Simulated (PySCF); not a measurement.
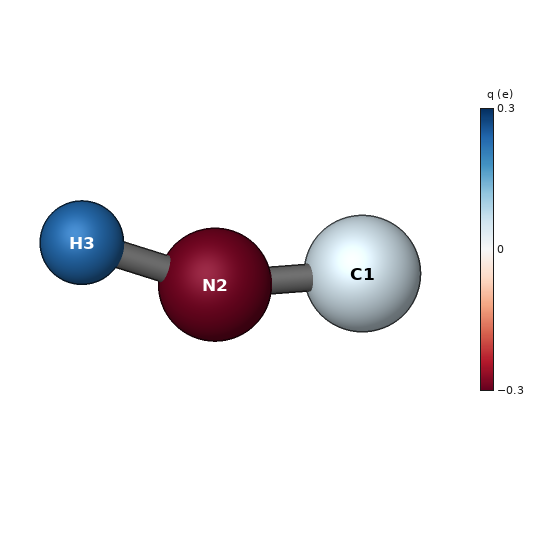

Atoms are coloured by their Mulliken charges. Geometry: a distorted geometry made from a computed GFN2-xTB structure, not a minimum. Method: PBE0/pcSseg-1, gas phase (PySCF 2.14.0).

Give the Mulliken charges atom by atom.

| atom | value (e) |
| --- | --- |
| C1 | 0.05 |
| N2 | −0.29 |
| H3 | 0.23 |

Mulliken values depend strongly on the basis set and can even reverse the polarity of a bond.

Run time: the PBE0/pcSseg-1 NMR shielding run behind this (3 atoms in its input) took 1.6 s of wall time on one thread (processor not recorded).
